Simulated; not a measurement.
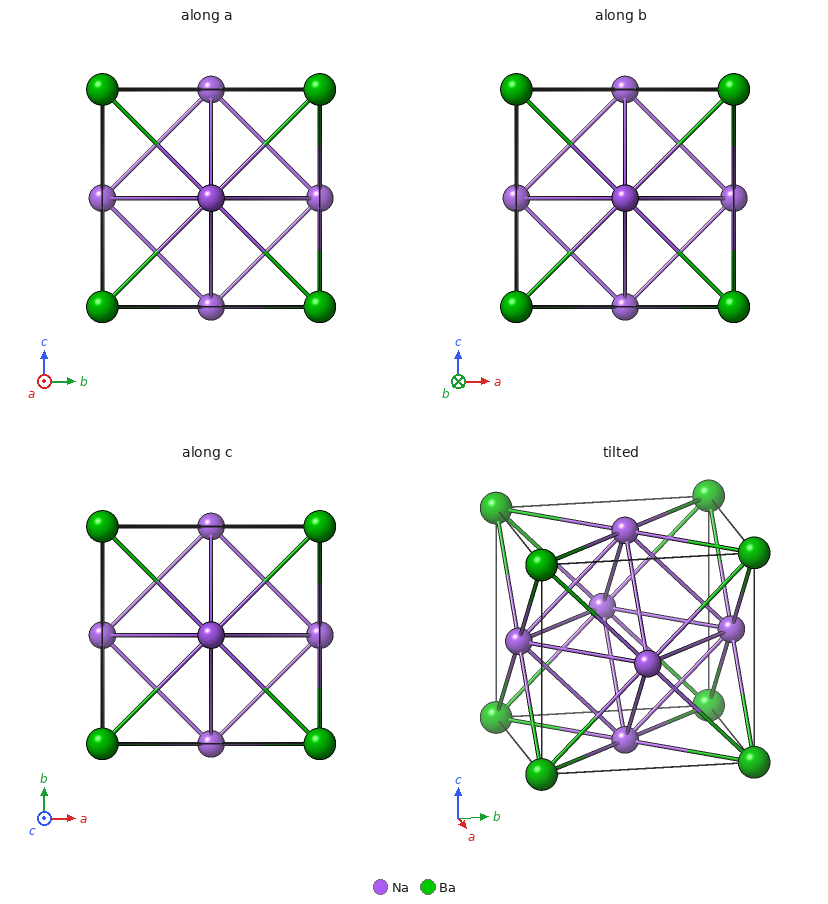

Structure drawing (ball-and-stick), viewed along the a axis, along the b axis, along the c axis and slightly off an axis. The edges of the conventional unit cell are marked.

Lattice parameters: a = 5.7029 Å, b = 5.7029 Å, c = 5.7029 Å, α = 90.000°, β = 90.000°, γ = 90.000°.

Question: Put the structure into a CIF in P1 with every atom of the cell.

Answer:
```cif
data_structure
_symmetry_space_group_name_H-M 'P 1'
_symmetry_Int_Tables_number 1
_cell_length_a 5.7029
_cell_length_b 5.7029
_cell_length_c 5.7029
_cell_angle_alpha 90.000
_cell_angle_beta 90.000
_cell_angle_gamma 90.000
_cell_volume 185.47
loop_
_atom_site_label
_atom_site_type_symbol
_atom_site_fract_x
_atom_site_fract_y
_atom_site_fract_z
_atom_site_occupancy
Na1 Na 0.0000 0.5000 0.5000 1
Na2 Na 0.5000 0.0000 0.5000 1
Na3 Na 0.5000 0.5000 0.0000 1
Ba1 Ba 0.0000 0.0000 0.0000 1
```

The structure was taken from a structure type filled with these elements by a generator (whether the compound takes this form wasn't checked). Earlier steps of the study may have refined or changed the cell and positions. The program was used for an electronic-structure calculation on it.

The PBE single point behind this (8 atoms in its input) took 15 s of wall time on one thread of Intel Xeon Platinum 8259CL (Skylake/Cascade Lake), with a peak memory of 0.61 GiB. The command was `dft run input.yaml --threads 1 --pin off --max-ram 2560MiB --backend cpu --events-out ev --progress --plain --runs-dir out`. The host was shared, so the time is rough. The program was a development build.
